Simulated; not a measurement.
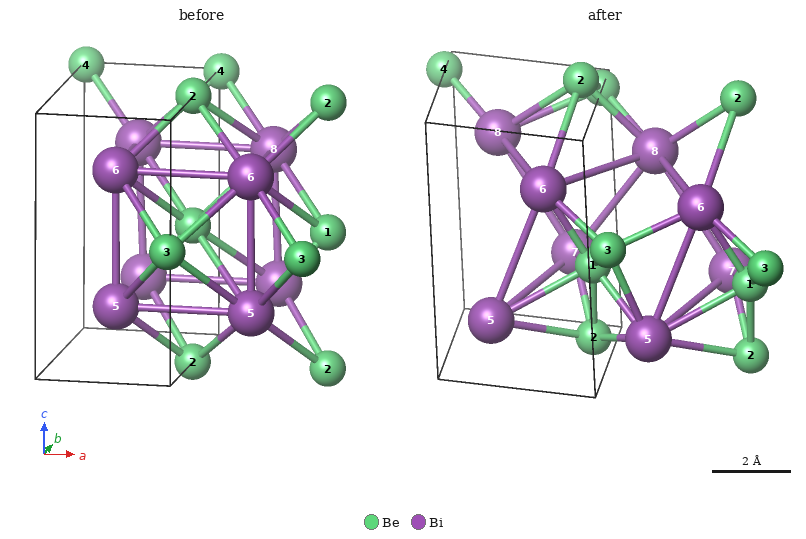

The structure of a crystal of BeBi (built on the caesium chloride_221 type) (coarse preliminary run) before (left) and after (right) a relaxation, at one scale.

The picture is a ball-and-stick view of the cell of the calculation, repeated 2 × 1 × 1 with one cell outlined, seen slightly off an axis.

These are results of DFT PBE, scalar-relativistic, plane waves, PAW, not measurements.

Input
```yaml
crystal:
  lattice:
    - [-0.0367895891, -0.0198170891, 3.5629495547]
    - [6.9776814462, 0.0495219068, -0.0735791783]
    - [0.0495219068, 6.9859335803, -0.0396341782]
  atoms:
    - { symbol: Be, position: [-0.0152928214, 0.502632781, 0.5064592022] }
    - { symbol: Be, position: [-0.0122596012, 0.4977772893, -0.0045824455] }
    - { symbol: Be, position: [-0.0268047667, 1.0091430132, 0.5018236969] }
    - { symbol: Be, position: [0.0181989051, 0.9891465101, -0.0071493971] }
    - { symbol: Bi, position: [0.5081121523, 0.2506206801, 0.2392400203] }
    - { symbol: Bi, position: [0.5050971187, 0.2430330606, 0.7528404389] }
    - { symbol: Bi, position: [0.5325690842, 0.7538702459, 0.2541004384] }
    - { symbol: Bi, position: [0.490379929, 0.7537764198, 0.757268046] }
basis:
  ecutwfc: 420
kpoints:
  mp_grid: { grid: [8, 4, 4] }
hamiltonian:
  xc: pbe
scf:
  occupations: { method: gaussian, width: 0.1 }
output:
  forces: true
  stress: true
  eigenvalues: true
relax:
  adjacent_minimum: "off"
  f_tol: 0.015
  max_steps: 120
  cell: { stress_tol: 0.15 }
```

Launched with:
```bash
dft run input.yaml --threads 1 --pin off --max-ram 2560MiB --backend cpu --events-out ev --progress --plain --runs-dir out
```

**Summarise the run.**

The run was cut off at its time limit before the relaxation converged, so the last structure is only a point on the way. Over 11 accepted moves (12 points after the start) the energy falls by 371 meV per atom. The largest force component goes from 0.22 to 0.29 eV/Å. The pressure goes from −1.97 to 0.04 GPa. The line search rejected the trial step at point 1 of the run, counted from 0. The largest move relative to the cell is that of Bi7, 1.04 Å roughly along [3 1 1]. Largest moves by element: Bi 1.04 Å, Be 1.00 Å. The volume changes by −0.9 %, with a 3.563 → 4.212 Å (+18.2 %), b 6.978 → 6.380 Å (−8.6 %), c 6.986 → 6.668 Å (−4.6 %), α 89.2° → 78.1°, β 90.6° → 98.2°, γ 91.2° → 98.8°. Near-neighbour distances that change, for instance: Be2–Bi6 3.118 → 5.256 Å, Be1–Bi8 3.087 → 4.787 Å, Bi5–Bi8 4.831 → 3.431 Å, Be1–Be2 3.571 → 2.216 Å. Among the angles between lasting bonds that change: Be1–Bi7–Be3 73.9° → 116.3°, Bi5–Be2–Bi8 108.4° → 70.1°, Be3–Bi6–Bi5 126.1° → 87.8°. The space group stays P1 (No. 1).

Time and hardware: the PBE cell relaxation behind this (8 atoms in its input) was stopped at its time limit after 8.4 min of wall time on one thread of Intel Xeon Platinum 8488C (Sapphire Rapids), with a peak memory of 0.63 GiB. The host was shared, and the program was a development build.
